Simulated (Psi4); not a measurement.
**Excited-state calculation, with input and output: CH7NOSi**

- system: CH7NOSi, SMILES OCN[SiH3]
- method: TDA (B3LYP)/6-31G*, RKS (Psi4 1.11)

The geometry comes from this level: PBE0-D4/def2-TZVP.

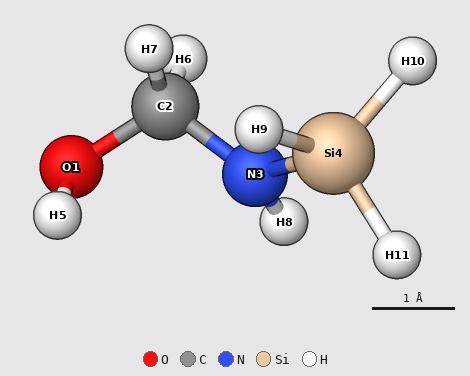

Figure 1. The structure as given in the input (ball-and-stick view, seen at a tilt; atoms are numbered from 1 in the order of the input). Bond lengths as drawn: C–H 1.09 to 1.10 Å, C–N 1.43 Å, C–O 1.41 Å, H–N 1.01 Å, H–O 0.96 Å, H–Si 1.49 Å and N–Si 1.72 Å.

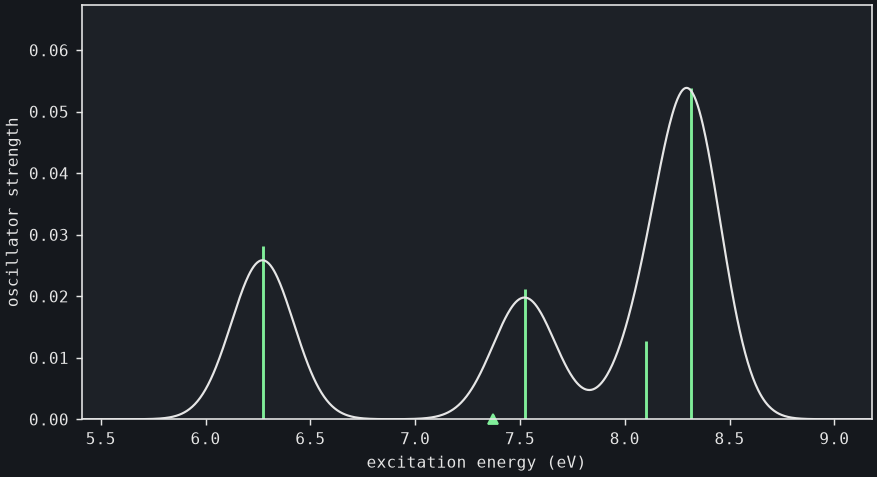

Figure 2. Computed excitations as sticks (degenerate states added up, dark ones marked on the axis), with a Gaussian envelope of 0.35 eV full width at half maximum, scaled to the tallest. Of the 5 states the lowest lies at 6.27 eV (f = 0.028); the strongest line is at 8.31 eV, or 149 nm (f = 0.054).

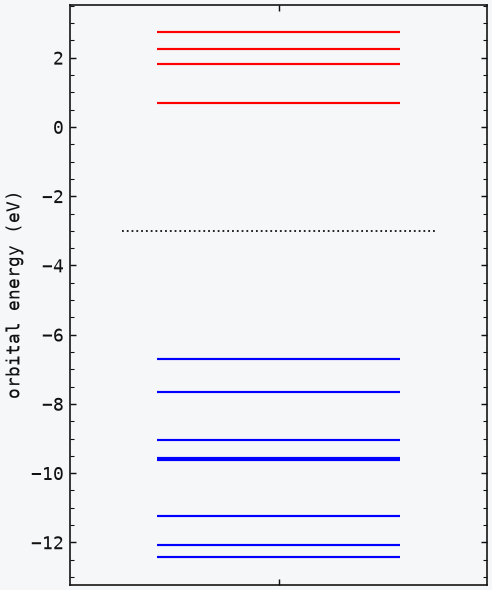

Figure 3. Orbital energies near the frontier; the dotted line parts filled from empty levels, and levels within 0.02 eV of each other stand side by side. Highest filled −6.70 eV, lowest empty 0.70 eV, 7.40 eV apart.

These pictures come from the run below.

Input file (job.py)
```python
import psi4

psi4.set_memory('1600 MB')
psi4.set_num_threads(1)
psi4.set_output_file('run.log', False)

m = psi4.geometry("""
O     -1.208000     1.808500    -0.668400
C     -0.009800     1.197800    -0.260600
N      0.021500    -0.204300    -0.552200
Si     0.472500    -1.425900     0.571200
H     -1.930700     1.291100    -0.299300
H      0.776900     1.753100    -0.781300
H      0.150800     1.320600     0.820400
H      0.033200    -0.410500    -1.539700
H     -0.212700    -1.140500     1.860100
H      1.934400    -1.515500     0.858100
H      0.037100    -2.731600     0.012700
symmetry c1
""")

options = {'basis': '6-31G*', 'puream': True, 'scf_type': 'pk', 'dft_radial_points': 99, 'dft_spherical_points': 590, 'save_jk': True}
psi4.set_options(options)

from psi4.driver.procrouting.response.scf_response import tdscf_excitations
result, w = psi4.energy('b3lyp', return_wfn=True)
states = tdscf_excitations(w, states=5, tda=True)
for k, s in enumerate(states, 1):
    print(f"root {k}: {s['EXCITATION ENERGY'] * 27.211386:.4f} eV  f = {s['OSCILLATOR STRENGTH (LEN)']:.4f}  {s['SYMMETRY']}")
print(f'b3lyp energy: {result:.10f} Eh')
```

Command:
```bash
python job.py
```

Output
```
h
    h
    h

    -----------------------------------------------------------------------

    Memory:     1.5 GiB
    Threads:    1
                ecpint, einsums, f̶o̶r̶t̶e̶, gauxc, gcp, g̶d̶m̶a̶, geometric, g̶p̶u̶_̶d̶f̶c̶c̶,
                i̶n̶t̶e̶g̶r̶a̶t̶o̶r̶x̶x̶, i̶p̶i̶, libefp, m̶d̶i̶, m̶p̶2̶d̶, m̶r̶c̶c̶, ooo,
                o̶p̶e̶n̶f̶e̶r̶m̶i̶o̶n̶p̶s̶i̶4̶, pcmsolver, p̶s̶i̶4̶f̶o̶c̶k̶c̶i̶, p̶s̶i̶x̶a̶s̶,
                p̶y̶e̶i̶n̶s̶u̶m̶s̶, r̶e̶s̶p̶, s̶i̶m̶i̶n̶t̶, s̶n̶s̶m̶p̶2̶,
                v̶2̶r̶d̶m̶_̶c̶a̶s̶s̶c̶f̶

   => Loading Basis Set <=

    Name: 6-31G*
    Role: ORBITAL
    Keyword: BASIS

         ---------------------------------------------------------
                                   SCF
                              RKS Reference
                        1 Threads,   1525 MiB Core
         ---------------------------------------------------------

  ==> Geometry <==

    Molecular point group: c1
    Full point group: C1

    Geometry (in Angstrom), charge = 0, multiplicity = 1:

       Center              X                  Y                   Z               Mass
    ------------   -----------------  -----------------  -----------------  -----------------
         O           -1.141478649522     1.820147977417    -0.608267435112    15.994914619570
         C            0.056721350478     1.209447977417    -0.200467435112    12.000000000000
         N            0.088021350478    -0.192652022583    -0.492067435112    14.003074004430
         SI           0.539021350478    -1.414252022583     0.631332564888    27.976926534650
         H           -1.864178649522     1.302747977417    -0.239167435112     1.007825032230
         H            0.843421350478     1.764747977417    -0.721167435112     1.007825032230
         H            0.217321350478     1.332247977417     0.880532564888     1.007825032230
         H            0.099721350478    -0.398852022583    -1.479567435112     1.007825032230
         H           -0.146178649522    -1.128852022583     1.920232564888     1.007825032230
         H            2.000921350478    -1.503852022583     0.918232564888     1.007825032230
         H            0.103621350478    -2.719952022583     0.072832564888     1.007825032230

  Running in c1 symmetry.

  Rotational constants: A =      0.70292  B =      0.08475  C =      0.08434 [cm^-1]
  Rotational constants: A =  21072.96307  B =   2540.74630  C =   2528.53487 [MHz]
  Nuclear repulsion =  173.728160386498956

  Charge       = 0
  Multiplicity = 1
  Electrons    = 42
  Nalpha       = 21
  Nbeta        = 21

  ==> Algorithm <==

  SCF Algorithm Type is PK.
  DIIS enabled.
  MOM disabled.
  Fractional occupation disabled.
  Guess Type is SAD.
  Energy threshold   = 1.00e-06
  Density threshold  = 1.00e-06
  Integral threshold = 1.00e-12

  ==> Primary Basis <==

  Basis Set: 6-31G*
    Blend: 6-31G*
    Number of shells: 40
    Number of basis functions: 74
    Number of Cartesian functions: 78
    Spherical Harmonics?: true
    Max angular momentum: 2

  ==> DFT Potential <==

   => LibXC <=

    Version 7.1.2

   => Composite Functional: B3LYP <=

    B3LYP Hyb-GGA Exchange-Correlation Functional

    Deriv               =              1
    GGA                 =           TRUE
    Meta                =          FALSE

    Exchange Hybrid     =           TRUE
    MP2 Hybrid          =          FALSE

   => Exchange Functionals <=

    0.0800   Slater exchange
    0.7200         Becke 88

   => Exact (HF) Exchange <=

    0.2000               HF

   => Correlation Functionals <=

    0.1900   Vosko, Wilk & Nusair (VWN5_RPA)
    0.8100   Lee, Yang & Parr

   => LibXC Density Thresholds  <==

    XC_HYB_GGA_XC_B3LYP:  1.00E-15

   => Molecular Quadrature <=

    Radial Scheme          =       TREUTLER
    Pruning Scheme         =           NONE
    Nuclear Scheme         =       TREUTLER

    Blocking Scheme        =         OCTREE
    BS radius alpha        =              1
    Pruning alpha          =              1
    Radial Points          =             99
    Spherical Points       =            590
    Total Points           =         607664
    Total Blocks           =           4289
    Max Points             =            256
    Max Functions          =             73
    Weights Tolerance      =       1.00E-15

  ==> Integral Setup <==

  Using in-core PK algorithm.
   Calculation information:
      Number of atoms:                  11
      Number of AO shells:              40
      Number of primitives:            100
      Number of atomic orbitals:        78
      Number of basis functions:        74

      Integral cutoff                 1.00e-12
      Number of threads:                 1

  Performing in-core PK
  Using 7703400 doubles for integral storage.
  We computed 308530 shell quartets total.
  Whereas there are 336610 unique shell quartets.

  ==> DiskJK: Disk-Based J/K Matrices <==

    J tasked:                  Yes
    K tasked:                  Yes
    wK tasked:                  No
    Memory [MiB]:              228
    Schwarz Cutoff:          1E-12

  Cached 50.0% of DFT collocation blocks in 0.529 [GiB].

  Minimum eigenvalue in the overlap matrix is 6.9510053784E-03.
  Reciprocal condition number of the overlap matrix is 1.4012200333E-03.
    Using symmetric orthogonalization.

  ==> Pre-Iterations <==

  SCF Guess: Superposition of Atomic Densities via on-the-fly atomic UHF (no occupation information).

   -------------------------
    Irrep   Nso     Nmo
   -------------------------
     A         74      74
   -------------------------
    Total      74      74
   -------------------------

  ==> Iterations <==

                        Total Energy        Delta E     RMS |[F,P]|

   @RKS iter SAD:  -461.25992025226316   -4.61260e+02   0.00000e+00
   @RKS iter   1:  -461.48031305100955   -2.20393e-01   1.09726e-02 DIIS/ADIIS
   @RKS iter   2:  -461.12367078917026    3.56642e-01   1.59512e-02 DIIS/ADIIS
   @RKS iter   3:  -461.77179888609317   -6.48128e-01   1.26680e-03 DIIS/ADIIS
   @RKS iter   4:  -461.77521707630558   -3.41819e-03   7.52099e-04 DIIS/ADIIS
   @RKS iter   5:  -461.77633178344900   -1.11471e-03   2.37540e-04 DIIS/ADIIS
   @RKS iter   6:  -461.77645647082556   -1.24687e-04   3.63918e-05 DIIS
   @RKS iter   7:  -461.77646015894021   -3.68811e-06   9.83375e-06 DIIS
   @RKS iter   8:  -461.77646039685885   -2.37919e-07   1.94680e-06 DIIS
   @RKS iter   9:  -461.77646040796407   -1.11052e-08   1.88369e-07 DIIS
  Energy and wave function converged.

  ==> Post-Iterations <==

   Electrons on quadrature grid:
      Ntotal   =   41.9999982607 ; deviation = -1.739e-06

    Orbital Energies [Eh]
    ---------------------

    Doubly Occupied:

       1A    -66.124214     2A    -19.133811     3A    -14.314710
       4A    -10.255679     5A     -5.285194     6A     -3.643733
       7A     -3.643037     8A     -3.642292     9A     -1.026897
      10A     -0.874882    11A     -0.661525    12A     -0.557048
      13A     -0.529079    14A     -0.456401    15A     -0.443403
      16A     -0.413165    17A     -0.353774    18A     -0.350966
      19A     -0.332394    20A     -0.281449    21A     -0.246154

    Virtual:

      22A      0.025683    23A      0.067212    24A      0.082496
      25A      0.100539    26A      0.112312    27A      0.134959
      28A      0.156837    29A      0.177747    30A      0.204467
      31A      0.222736    32A      0.235933    33A      0.263782
      34A      0.295984    35A      0.382062    36A      0.488877
      37A      0.555813    38A      0.579111    39A      0.609118
      40A      0.652820    41A      0.677556    42A      0.695194
      43A      0.763081    44A      0.799582    45A      0.824068
      46A      0.842425    47A      0.888654    48A      0.921529
      49A      0.923766    50A      1.008709    51A      1.016872
      52A      1.072691    53A      1.088092    54A      1.111331
      55A      1.158046    56A      1.166136    57A      1.289372
      58A      1.391950    59A      1.442619    60A      1.650516
      61A      1.695248    62A      1.739544    63A      1.812464
      64A      1.953736    65A      2.060601    66A      2.097993
      67A      2.115504    68A      2.251768    69A      2.384185
      70A      2.408113    71A      2.473003    72A      2.617094
      73A      2.703771    74A      2.852679

    Final Occupation by Irrep:
              A
    DOCC [    21 ]
    NA   [    21 ]
    NB   [    21 ]

  @RKS Final Energy:  -461.77646040796407

   => Energetics <=

    Nuclear Repulsion Energy =            173.7281603864989563
    One-Electron Energy =                -980.1166644570837434
    Two-Electron Energy =                 380.6034377519733880
    DFT Exchange-Correlation Energy =     -35.9913940893526814
    Empirical Dispersion Energy =           0.0000000000000000
    VV10 Nonlocal Energy =                  0.0000000000000000
    Total Energy =                       -461.7764604079640662

Computation Completed

Properties will be evaluated at   0.000000,   0.000000,   0.000000 [a0]

Properties computed using the SCF density matrix

 Multipole Moments:

 ------------------------------------------------------------------------------------
     Multipole            Electronic (a.u.)      Nuclear  (a.u.)        Total (a.u.)
 ------------------------------------------------------------------------------------

 L = 1.  Multiply by 2.5417464519 to convert [e a0] to [Debye]
 Dipole X            :         -1.1375164            1.1822065            0.0446901
 Dipole Y            :          0.9412047           -1.2887648           -0.3475600
 Dipole Z            :         -1.2872563            1.2796615           -0.0075948
 Magnitude           :                                                    0.3505037

 ------------------------------------------------------------------------------------

	total time  =         15 seconds =       0.25 minutes

******************************************************************************************
**********                               WARNING                                **********
**********       The names of excited state variables changed between 1.5       **********
**********     and 1.6. For a quick solution, remove the symmetry specifier     **********
**********   from the variable name. For full details, see 'Notes on Psivars'   **********
**********                        in the documentation.                         **********
******************************************************************************************

         ---------------------------------------------------------
                         TDSCF excitation energies
         ---------------------------------------------------------

  ==> Options <==

     Residual threshold  : 1.0000e-04
     Initial guess       : denominators
     Reference           : RHF
     Solver type         : TDA (Davidson)

  ==> Requested Excitations <==

      5 singlet states with A symmetry

  ==> Seeking the lowest 5 singlet states with A symmetry

                         Generalized Davidson Solver

  ==> Options <==

    Max number of iterations        = 60
    Eigenvector tolerance           = 1.0000e-04
    Max number of expansion vectors = 1000

  => Iterations <=
                           Max[D[value]]     Max[|R|]   # vectors
  DavidsonSolver iter   1:   3.07925e-01  6.58406e-02     20
  DavidsonSolver iter   2:   5.53299e-03  1.43559e-02     25
  DavidsonSolver iter   3:   3.08935e-04  3.42194e-03     30
  DavidsonSolver iter   4:   1.56680e-05  6.79420e-04     35
  DavidsonSolver iter   5:   6.44873e-07  1.38294e-04     40
  DavidsonSolver iter   6:   2.83454e-08  7.72940e-05     41      Converged

******************************************************************************************
**********                               WARNING                                **********
**********  Length-gauge rotatory strengths are **NOT** gauge-origin invariant  **********
******************************************************************************************

                                    Excitation Energy         Total Energy        Oscillator Strength             Rotatory Strength
     #   Sym: GS->ES (Trans)        au              eV              au          au (length)    au (velocity)    au (length)    au (velocity)
    ---- -------------------- --------------- --------------- --------------- --------------- --------------- --------------- ---------------
     1        A->A (1 A)       0.23049         6.27185        -461.54597       0.0282          0.0468          0.0866          0.0786
     2        A->A (1 A)       0.27096         7.37316        -461.50550       0.0006          0.0026         -0.0098         -0.0256
     3        A->A (1 A)       0.27651         7.52431        -461.49995       0.0212          0.0092          0.0353          0.0190
     4        A->A (1 A)       0.29776         8.10251        -461.47870       0.0127          0.0047         -0.0446         -0.0067
     5        A->A (1 A)       0.30556         8.31472        -461.47090       0.0538          0.0434          0.0747          0.0436

Contributing excitations
Only contributions with abs(coeff) > 1.00e-01 will be printed:

Excited State    1 (1 A):   0.23049 au   197.68 nm f = 0.0282
  Sums of squares: Xssq =  1.000000e+00
     20a  ->  22a     0.123266 ( 1.519%)
     21a  ->  22a    -0.988188 (97.651%)

Excited State    2 (1 A):   0.27096 au   168.16 nm f = 0.0006
  Sums of squares: Xssq =  1.000000e+00
     20a  ->  22a     0.148723 ( 2.212%)
     21a  ->  23a    -0.982349 (96.501%)

Excited State    3 (1 A):   0.27651 au   164.78 nm f = 0.0212
  Sums of squares: Xssq =  1.000000e+00
     20a  ->  22a     0.964395 (93.006%)
     20a  ->  25a     0.118787 ( 1.411%)
     21a  ->  22a     0.116051 ( 1.347%)
     21a  ->  23a     0.147922 ( 2.188%)

Excited State    4 (1 A):   0.29776 au   153.02 nm f = 0.0127
  Sums of squares: Xssq =  1.000000e+00
     19a  ->  22a    -0.127217 ( 1.618%)
     20a  ->  24a     0.193820 ( 3.757%)
     20a  ->  25a     0.163593 ( 2.676%)
     21a  ->  24a     0.859285 (73.837%)
     21a  ->  25a     0.261743 ( 6.851%)
     21a  ->  26a     0.277633 ( 7.708%)

Excited State    5 (1 A):   0.30556 au   149.11 nm f = 0.0538
  Sums of squares: Xssq =  1.000000e+00
     20a  ->  24a     0.215981 ( 4.665%)
     20a  ->  25a     0.131261 ( 1.723%)
     21a  ->  24a    -0.145392 ( 2.114%)
     21a  ->  25a     0.789255 (62.292%)
     21a  ->  26a    -0.506706 (25.675%)

******************************************************************************************
**********                               WARNING                                **********
**********       The names of excited state variables changed between 1.5       **********
**********     and 1.6. For a quick solution, remove the symmetry specifier     **********
**********   from the variable name. For full details, see 'Notes on Psivars'   **********
**********                        in the documentation.                         **********
******************************************************************************************
```

Standard output
```
root 1: 6.2718 eV  f = 0.0282  A
root 2: 7.3732 eV  f = 0.0006  A
root 3: 7.5243 eV  f = 0.0212  A
root 4: 8.1025 eV  f = 0.0127  A
root 5: 8.3147 eV  f = 0.0538  A
b3lyp energy: -461.7764604080 Eh
```

Summary

- outcome: converged
- total energy: −461.776460 hartree
- basis functions: 74
- HOMO: −6.70 eV
- LUMO: 0.70 eV
- dipole moment: 0.89 D
- lowest excitation: 6.27 eV
- hardware: 1 thread of AMD EPYC (Zen 3), 24 GiB of memory available, shared host
- wall time: 56 s
- peak memory: 0.87 GiB
